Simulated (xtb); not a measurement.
# GFN2-xTB run of CH8O2Si2 (SMILES CO[SiH2]O[SiH3])

Aim: the vertical ionisation energy of CH8O2Si2 at GFN2-xTB, from 2 runs. 

The results are computed with xtb 6.7.1.

13 further runs of the same task are left out: 13 set aside as unsound or not needed.

### Step 1. Starting point

CH8O2Si2: 13 atoms, total charge 0, spin state singlet. As SMILES, `CO[SiH2]O[SiH3]`. Geometry: relaxed at PBE0-D4/def2-TZVP. This is one conformer, not always the lowest.

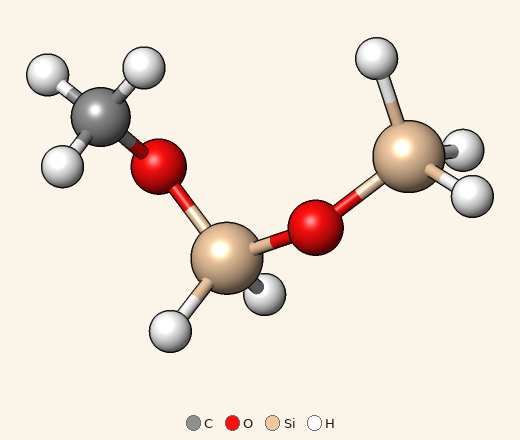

The structure, seen from a chosen angle (carbon grey, oxygen red, silicon light orange, hydrogen white).

### Step 2. Energy and forces at GFN2-xTB

Contents of geom.xyz:

```xyz
13
start
C     -1.23750    -0.62090     1.68980
O     -0.20270    -1.23510     0.95460
Si     1.15840    -0.46710     0.48280
O      0.85810     0.69580    -0.62240
Si     0.20060     0.99740    -2.09050
H     -1.86120    -1.40340     2.12480
H     -0.84300     0.00110     2.50190
H     -1.86150     0.00400     1.04290
H      2.01960    -1.51720    -0.10250
H      1.78530     0.21870     1.63980
H      0.72860     2.29390    -2.57980
H      0.55470    -0.08020    -3.05140
H     -1.27890     1.07810    -1.97530
```

Run with:

```sh
$ xtb geom.xyz --gfn 2 --json --grad -c 0 --parallel 1 > geom.out 2> xtb.err
```

Log:

```text
* xtb version 6.7.1
   ID    Z sym.   atoms
    1    6 C      1
    2    8 O      2, 4
    3   14 Si     3, 5
    4    1 H      6-13

           -------------------------------------------------
          |                Calculation Setup                |
           -------------------------------------------------

          program call               : xtb geom.xyz --gfn 2 --json --grad -c 0 --parallel 1
          coordinate file            : geom.xyz
          omp threads                :                     1

           -------------------------------------------------
          |                 G F N 2 - x T B                 |
           -------------------------------------------------

      * Hamiltonian:
        H0-scaling (s, p, d)           1.850000    2.230000    2.230000
        zeta-weighting                 0.500000
      * Dispersion:
        s8                             2.700000
        a1                             0.520000
        a2                             5.000000
        s9                             5.000000
      * Repulsion:
        kExp                           1.500000    1.000000
        rExp                           1.000000
      * Coulomb:
        alpha                          2.000000
        third order                    shell-resolved
        anisotropic                    true
        a3                             3.000000
        a5                             4.000000
        cn-shift                       1.200000
        cn-exp                         4.000000
        max-rad                        5.000000

          ...................................................
          :                      SETUP                      :
          :.................................................:
          :  # basis functions                  40          :
          :  # atomic orbitals                  38          :
          :  # shells                           20          :
          :  # electrons                        32          :
          :  max. iterations                   250          :
          :  Hamiltonian                  GFN2-xTB          :
          :  restarted?                      false          :
          :  GBSA solvation                  false          :
          :  PC potential                    false          :
          :  electronic temp.          300.0000000     K    :
          :  accuracy                    1.0000000          :
          :  -> integral cutoff          0.2500000E+02      :
          :  -> integral neglect         0.1000000E-07      :
          :  -> SCF convergence          0.1000000E-05 Eh   :
          :  -> wf. convergence          0.1000000E-03 e    :
          :  Broyden damping             0.4000000          :
          :  net charge                          0          :
          :  unpaired electrons                  0          :
          ...................................................

 iter      E             dE          RMSdq      gap      omega  full diag
   1    -17.9596738 -0.179597E+02  0.759E+00    7.12       0.0  T
   2    -18.0941557 -0.134482E+00  0.396E+00    6.02       1.0  T
   3    -18.0985847 -0.442901E-02  0.204E+00    6.07       1.0  T
   4    -18.0985255  0.592007E-04  0.806E-01    6.05       1.0  T
   5    -18.0985065  0.190090E-04  0.348E-01    6.15       1.0  T
   6    -18.0993242 -0.817716E-03  0.139E-01    6.12       1.0  T
   7    -18.0993218  0.239762E-05  0.491E-02    6.11       1.0  T
   8    -18.0993310 -0.916358E-05  0.273E-02    6.12       1.0  T
   9    -18.0993327 -0.167529E-05  0.122E-02    6.12       2.3  T
  10    -18.0993326  0.146309E-07  0.620E-03    6.12       4.5  T
  11    -18.0993329 -0.260764E-06  0.142E-03    6.12      19.5  T
  12    -18.0993329 -0.319121E-08  0.732E-04    6.12      37.9  T
  13    -18.0993329 -0.250208E-08  0.141E-04    6.12     197.2  T

   *** convergence criteria satisfied after 13 iterations ***

         #    Occupation            Energy/Eh            Energy/eV
      -------------------------------------------------------------
         1        2.0000           -0.7856876             -21.3796
       ...           ...                  ...                  ...
        10        2.0000           -0.4867602             -13.2454
        11        2.0000           -0.4768506             -12.9758
        12        2.0000           -0.4398385             -11.9686
        13        2.0000           -0.4338712             -11.8062
        14        2.0000           -0.4215392             -11.4707
        15        2.0000           -0.4153875             -11.3033
        16        2.0000           -0.4122654             -11.2183 (HOMO)
        17                         -0.1874451              -5.1006 (LUMO)
        18                         -0.1746727              -4.7531
        19                         -0.1665513              -4.5321
        20                         -0.1557730              -4.2388
        21                         -0.1282317              -3.4894
       ...                                ...                  ...
        38                          0.8580332              23.3483
      -------------------------------------------------------------
                  HL-Gap            0.2248203 Eh            6.1177 eV
             Fermi-level           -0.2998553 Eh           -8.1595 eV

 SCC (total)                   0 d,  0 h,  0 min,  0.022 sec
 SCC setup                      ...        0 min,  0.000 sec (  0.740%)
 Dispersion                     ...        0 min,  0.000 sec (  0.476%)
 classical contributions        ...        0 min,  0.000 sec (  0.207%)
 integral evaluation            ...        0 min,  0.003 sec ( 14.515%)
 iterations                     ...        0 min,  0.011 sec ( 52.203%)
 molecular gradient             ...        0 min,  0.007 sec ( 30.641%)
 printout                       ...        0 min,  0.000 sec (  1.068%)

         :::::::::::::::::::::::::::::::::::::::::::::::::::::
         ::                     SUMMARY                     ::
         :::::::::::::::::::::::::::::::::::::::::::::::::::::
         :: total energy             -17.966314018480 Eh    ::
         :: gradient norm              0.025795266061 Eh/a0 ::
         :: HOMO-LUMO gap              6.117671645066 eV    ::
         ::.................................................::
         :: SCC energy               -18.099315362455 Eh    ::
         :: -> isotropic ES            0.068071427537 Eh    ::
         :: -> anisotropic ES          0.003356759897 Eh    ::
         :: -> anisotropic XC          0.002214187167 Eh    ::
         :: -> dispersion             -0.008157753279 Eh    ::
         :: repulsion energy           0.133001343974 Eh    ::
         :: add. restraining           0.000000000000 Eh    ::
         :: total charge               0.000000000000 e     ::
         :::::::::::::::::::::::::::::::::::::::::::::::::::::

           -------------------------------------------------
          |                Property Printout                |
           -------------------------------------------------

    * Orbital Energies and Occupations

         #    Occupation            Energy/Eh            Energy/eV
      -------------------------------------------------------------
         1        2.0000           -0.7856876             -21.3796
       ...           ...                  ...                  ...
         4        2.0000           -0.6225364             -16.9401
         5        2.0000           -0.5888022             -16.0221
         6        2.0000           -0.5350322             -14.5590
         7        2.0000           -0.5338603             -14.5271
         8        2.0000           -0.5272039             -14.3459
         9        2.0000           -0.4880258             -13.2799
        10        2.0000           -0.4867602             -13.2454
        11        2.0000           -0.4768506             -12.9758
        12        2.0000           -0.4398385             -11.9686
        13        2.0000           -0.4338712             -11.8062
        14        2.0000           -0.4215392             -11.4707
        15        2.0000           -0.4153875             -11.3033
        16        2.0000           -0.4122654             -11.2183 (HOMO)
        17                         -0.1874451              -5.1006 (LUMO)
        18                         -0.1746727              -4.7531
        19                         -0.1665513              -4.5321
        20                         -0.1557730              -4.2388
        21                         -0.1282317              -3.4894
        22                         -0.1174531              -3.1961
        23                         -0.0496595              -1.3513
        24                         -0.0375797              -1.0226
        25                          0.0263511               0.7171
        26                          0.0760405               2.0692
        27                          0.1135521               3.0899
       ...                                ...                  ...
        38                          0.8580332              23.3483
      -------------------------------------------------------------
                  HL-Gap            0.2248203 Eh            6.1177 eV
             Fermi-level           -0.2998553 Eh           -8.1595 eV

     #   Z          covCN         q      C6AA      α(0)
     1   6 C        3.703     0.042    20.019     6.397
     2   8 O        1.620    -0.367    20.233     6.071
     3  14 Si       3.541     0.589    97.062    18.989
     4   8 O        1.539    -0.442    21.768     6.294
     5  14 Si       3.600     0.525    97.486    18.964
     6   1 H        0.924     0.053     2.286     2.365
     7   1 H        0.924     0.033     2.547     2.496
     8   1 H        0.924     0.039     2.468     2.457
     9   1 H        0.914    -0.088     5.179     3.560
    10   1 H        0.912    -0.085     5.076     3.524
    11   1 H        0.912    -0.095     5.391     3.632
    12   1 H        0.911    -0.101     5.615     3.707
    13   1 H        0.911    -0.101     5.598     3.701

 Mol. C6AA /au·bohr⁶  :       2409.874644
 Mol. C8AA /au·bohr⁸  :      81469.752336
 Mol. α(0) /au        :         82.155300

Wiberg/Mayer (AO) data.
largest (>0.10) Wiberg bond orders for each atom

 ---------------------------------------------------------------------------
     #   Z sym  total        # sym  WBO       # sym  WBO       # sym  WBO
 ---------------------------------------------------------------------------
     1   6 C    3.944 --     2 O    0.991     7 H    0.987     8 H    0.983
                             6 H    0.981
     2   8 O    2.257 --     3 Si   1.127     1 C    0.991
     3  14 Si   3.995 --     2 O    1.127     4 O    1.076    10 H    0.877
                             9 H    0.875
     4   8 O    2.342 --     5 Si   1.079     3 Si   1.076
     5  14 Si   3.795 --     4 O    1.079    12 H    0.892    11 H    0.890
                            13 H    0.890
     6   1 H    0.997 --     1 C    0.981
     7   1 H    0.999 --     1 C    0.987
     8   1 H    0.999 --     1 C    0.983
     9   1 H    0.992 --     3 Si   0.875
    10   1 H    0.993 --     3 Si   0.877
    11   1 H    0.991 --     5 Si   0.890
    12   1 H    0.990 --     5 Si   0.892
    13   1 H    0.990 --     5 Si   0.890
 ---------------------------------------------------------------------------

Topologies differ in total number of bonds
Writing topology from bond orders to xtbtopo.mol

molecular dipole:
                 x           y           z       tot (Debye)
 q only:       -0.178       0.172       0.077
   full:       -0.313       0.188       0.257       1.136
molecular quadrupole (traceless):
                xx          xy          yy          xz          yz          zz
 q only:        0.872      -0.949      -3.539      -0.856      -0.518       2.668
  q+dip:        0.760      -0.059      -2.214      -1.386       1.870       1.454
   full:        1.093      -0.672      -3.412      -1.711       0.508       2.319

           -------------------------------------------------
          | TOTAL ENERGY              -17.966314018480 Eh   |
          | GRADIENT NORM               0.025795266061 Eh/α |
          | HOMO-LUMO GAP               6.117671645066 eV   |
           -------------------------------------------------

------------------------------------------------------------------------
------------------------------------------------------------------------
 total:
 * wall-time:     0 d,  0 h,  0 min,  0.043 sec
 *  cpu-time:     0 d,  0 h,  0 min,  0.043 sec
 * ratio c/w:     1.000 speedup
 SCF:
 * wall-time:     0 d,  0 h,  0 min,  0.022 sec
 *  cpu-time:     0 d,  0 h,  0 min,  0.022 sec
 * ratio c/w:     1.000 speedup
```

Standard error:

```text
normal termination of xtb
```

It took 0.089 s on 1 thread of AMD EPYC, shared host.

(Part 1 of 2 ends here.)
